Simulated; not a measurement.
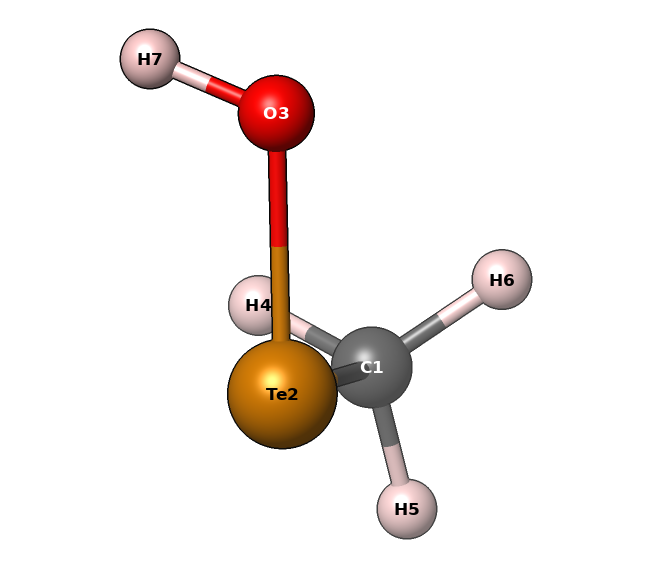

The picture comes from a calculation with the program.

C1 lies behind Te2. The molecule seen a little off the Te2–C1 bond, Te2 in front. Depth is shown by fading: the farther an atom, the more it takes the colour of the background. Geometry: atoms displaced at random (about 0.015 Å) from a stationary point of GFN2-xTB.

Q: What is the torsion angle O3–Te2–C1–H4? The sign is positive where the front bond must turn clockwise to cover the back bond.

A: −68°, synclinal (gauche).

The CCSD(T)/def2-TZVPP run behind this (7 atoms in its input) took 3.6 min of wall time on 4 threads (processor not recorded). The program was a development build.
